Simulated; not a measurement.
Po³⁵⁺ (Z = 84, 49 electrons) in the configuration [Kr] 4d10 4f3 (high spin). The calculation used the in-house radial solver at this level: scalar-relativistic Kohn-Sham, SCAN, spin-polarised, spherical densities, finite nucleus.

Wanted: the electron density ρ(r) on a logarithmic scale.

The density falls from 1.5×10⁶ electrons/bohr³ at the inner end (r = 0.00060 bohr) to 0.001 at r = 1.07 bohr, a common measure of the size of an atom or ion. The steps in the slope mark the shells; the radial density has its minima at 0.020, 0.086 and 0.25 bohr.

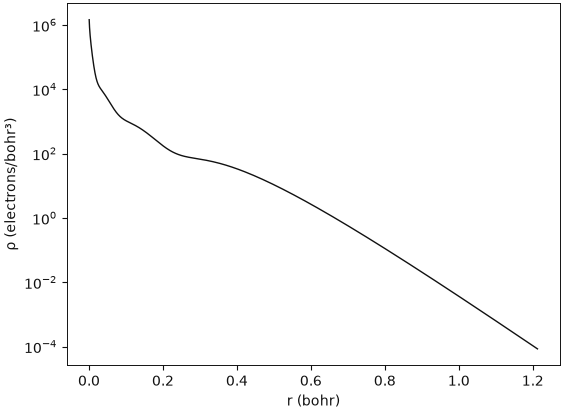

Run time: the run behind this took 0.19 s on one thread (processor not recorded).
